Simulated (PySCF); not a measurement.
## Excited-state calculation, with input and output: CH3F2Si

The run: excited-state calculation of CH3F2Si, multiplicity 2, SMILES FC(F)[SiH2]. Method and program: TDDFT (PBE0)/6-31G*, UKS (PySCF 2.14.0).

The geometry comes from this level: GFN2-xTB.

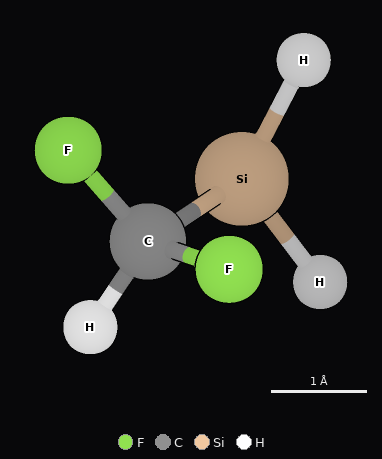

**Figure 1.** The structure (ball-and-stick view, seen at a tilt).

### The input (run.py)
```python
from pyscf import gto, dft, tdscf

mol = gto.Mole()
mol.atom = '''
F    0.251750  -1.412550   1.130120
C    0.501540  -0.596980   0.068290
F    1.577370   0.168170   0.433550
Si  -1.026870   0.530260  -0.302820
H    0.842050  -1.238670  -0.757800
H   -1.418780   1.223090   0.912090
H   -0.727050   1.326680  -1.483430
'''
mol.verbose = 3
mol.max_memory = 1860
mol.spin = 1
mol.basis = '6-31g*'
mol.build()

mf = dft.UKS(mol)
mf.xc = 'pbe0'
mf.conv_tol = 0.0001
mf.grids.level = 4
mf.kernel()

energy = mf.e_tot
print('E = %.10f Eh' % energy)

td = tdscf.TDDFT(mf)
td.nstates = 3
td.kernel()
td.analyze()
roots = td.e * 27.211386
osc = td.oscillator_strength()
print('state   eV      nm      f')
for i, (w, f) in enumerate(zip(roots, osc), 1):
    print('%3d %9.4f %8.1f %9.5f' % (i, w, 1239.842 / w, f))
```

Machine: 1 thread of Arm Neoverse V1, 24 GiB of memory available, shared host.

Run as:
```bash
OMP_NUM_THREADS=1 python run.py
```

### What the program printed
```
WARN: HOMO -0.17384687399794 >= LUMO -0.173846873997937

converged SCF energy = -528.626431921162  <S^2> = 0.75240983  2S+1 = 2.0024084
E = -528.6264319212 Eh
Excitation energies (eV)
[4.09517894 5.29426161 5.78842326]

** Excitation energies and oscillator strengths **
state   eV      nm      f
  1    4.0952    302.8   0.00531
  2    5.2943    234.2   0.03983
  3    5.7884    214.2   0.00332
```

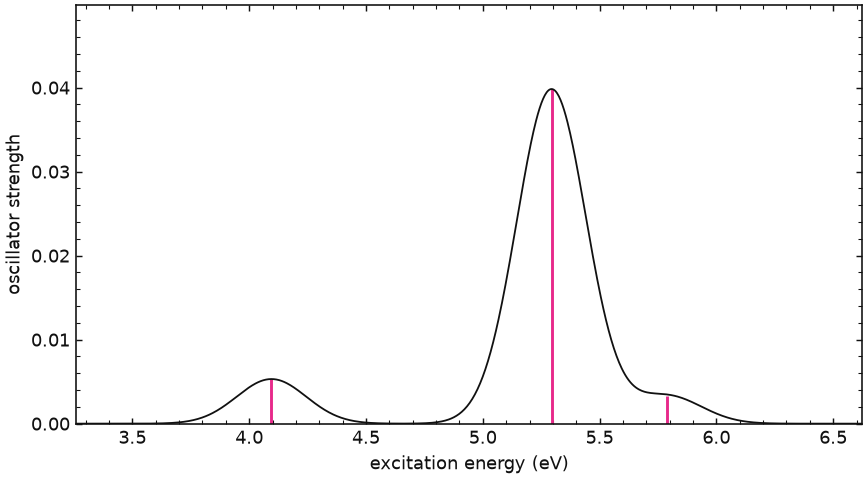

**Figure 2.** Computed excitations as sticks (degenerate states added up, dark ones marked on the axis), with a Gaussian envelope of 0.35 eV full width at half maximum, scaled to the tallest. Of the 3 states the lowest lies at 4.10 eV (f = 0.005); the strongest line is at 5.29 eV, or 234 nm (f = 0.040).

### Results in brief

| quantity | value |
| --- | --- |
| outcome | converged |
| total energy | −528.626432 hartree |
| basis functions | 66 |
| ⟨S²⟩ | 0.752 |
| dipole moment | 1.70 D |
| lowest excitation | 4.10 eV |
| wall time | 5.2 min |
| peak memory | 0.58 GiB |
